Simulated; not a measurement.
# Cl2GeH2···H2O: what the fields show

Input

```
crystal:
  periodic: [false, false, false]
  atoms:
    - { symbol: Ge, position_ang: [0.328836, 0.389373, -0.430894] }
    - { symbol: O, position_ang: [-0.101508, -0.185395, 2.454842] }
    - { symbol: H, position_ang: [-0.932503, 0.04041, 2.916953] }
    - { symbol: Cl, position_ang: [2.038924, -0.045992, -1.70488] }
    - { symbol: Cl, position_ang: [-1.062778, 1.640894, -1.543726] }
    - { symbol: H, position_ang: [-0.378372, -0.9388, -0.131113] }
    - { symbol: H, position_ang: [0.867122, 1.278078, 0.716433] }
    - { symbol: H, position_ang: [0.37118, 0.684432, 2.414484] }
basis:
  gaussian: { orbitals: def2-SVP }
hamiltonian:
  xc: pbe
  dispersion: d4
relax:
  f_tol: 0.03
  max_steps: 50
output:
  orbitals: {}
```

Run with:

```sh
dft run input.yaml --threads 2 --pin off --max-ram 3072MiB --backend cpu --events-out ev --progress --plain --runs-dir out
```

The fields are those of the run's last geometry, not of the input's.

All numbers below come from RKS PBE-D4/def2-SVP.

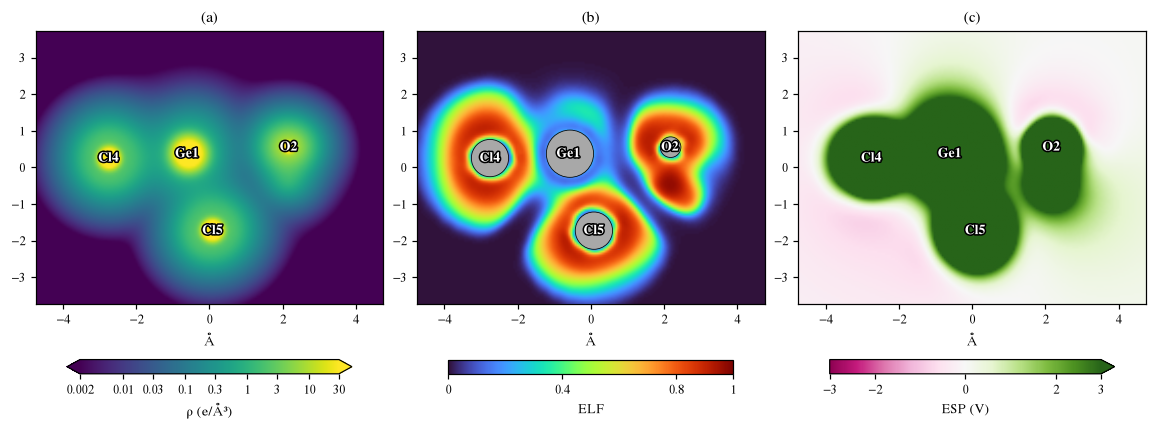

Figure 1. (a) total electron density; (b) electron localisation function; (c) molecular electrostatic potential on the plane of atoms Cl4, Ge1 and Cl5. Grey discs cover the atomic cores in the ELF map.

Question: Read the bonding off the picture.

Answer: Atoms in the plane: Ge, O and Cl. Ge1···O2 (2.75 Å): the density falls to about 0.14 e/Å³ on the way; the ELF dips to about 0.10 between them. Ge–Cl (2.19 Å): ρ is about 0.68 e/Å³ halfway; the ELF peaks at about 0.85 in the valence shell of Cl, 0.9 Å from its nucleus, and is about 0.65 at the midpoint. The ELF also peaks beside Cl5, Cl4 and O2, away from the bonds: lone-pair regions. Outside the dense part of the complex the potential is most negative (−0.8 V) near Cl4.

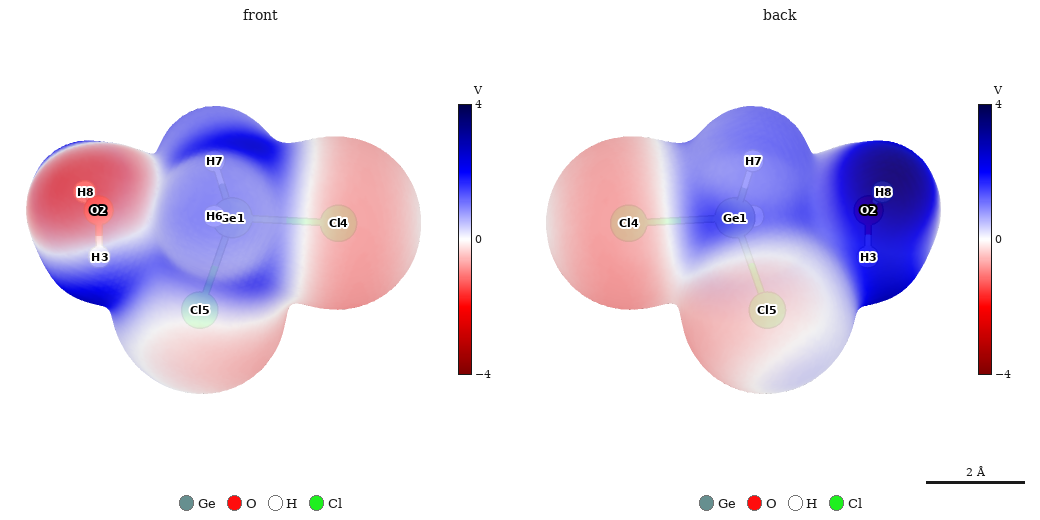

Figure 2. The electrostatic potential painted on the density surface at 0.004 e/bohr³, seen from the front and from behind; the colour scale runs from red (negative) to blue (positive).

Question: Describe the electrostatic potential map.

Answer: The most negative region (about −1.3 V) lies over O2, the most positive (about +3.3 V) over H8. O2 is a likely acceptor of a hydrogen bond.

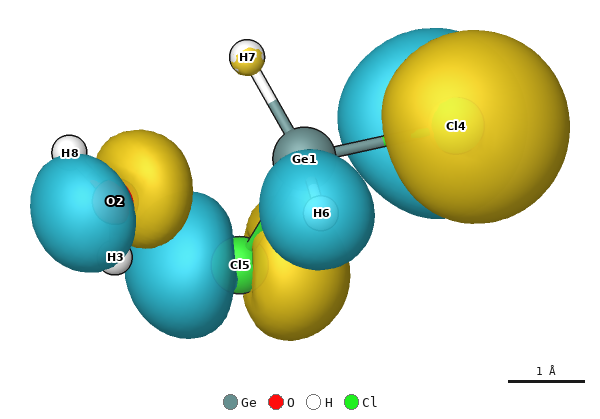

Figure 3. The HOMO−1 at ±0.08 Å⁻³ᐟ² (yellow and cyan are the two phases), seen at an oblique angle.

Question: Where does this orbital lie, and at what energy?

Answer: Its weight (Hirshfeld) is mainly on Cl4 (about 60 %), Cl5 (about 15 %) and O2 (about 10 %). Its energy is −7.14 eV.

Timing: the PBE-D4/def2-SVP relaxation behind this (8 atoms in its input) took 32 s of wall time on 2 threads of Arm Neoverse V1, with a peak memory of 0.15 GiB. The host was shared, and the program was a development build.
